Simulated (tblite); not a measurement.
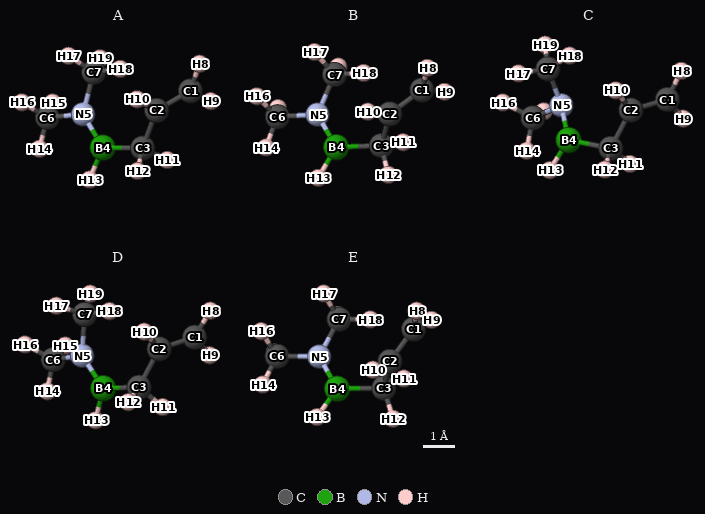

5 geometries from one relaxation of C$_{5}$H$_{12}$BN, in shuffled order. Style: ball-and-stick. Shown at a tilt.

The calculation used tblite, GFN2-xTB geometry optimisation, gas phase. 

Question: Order the frames from highest to lowest energy.

Answer: C, D, A, B, E. They are steps 0, 30, 111, 139, 180, at +33.0 kcal/mol, +2.64 kcal/mol, +1.12 kcal/mol, +0.57 kcal/mol relative to the last. The energy falls by 33.0 kcal/mol in 180 geometry steps. The largest move after the best rigid fit is that of H18, 1.91 Å. Largest moves by element: H 1.91 Å, C 1.28 Å, N 0.39 Å, B 0.35 Å. Some distances before and after: B4–N5 1.513 → 1.380 Å, C6–H16 1.134 → 1.095 Å, C7–H18 1.117 → 1.084 Å, C7–H19 1.127 → 1.095 Å. Among the angles between lasting bonds that change: B4–N5–C6 109.6° → 123.4°, B4–N5–C7 115.0° → 125.6°, B4–C3–H11 105.7° → 112.4°. Cost: 0.9 s on 1 thread of Arm Neoverse V2, with other jobs on the host.
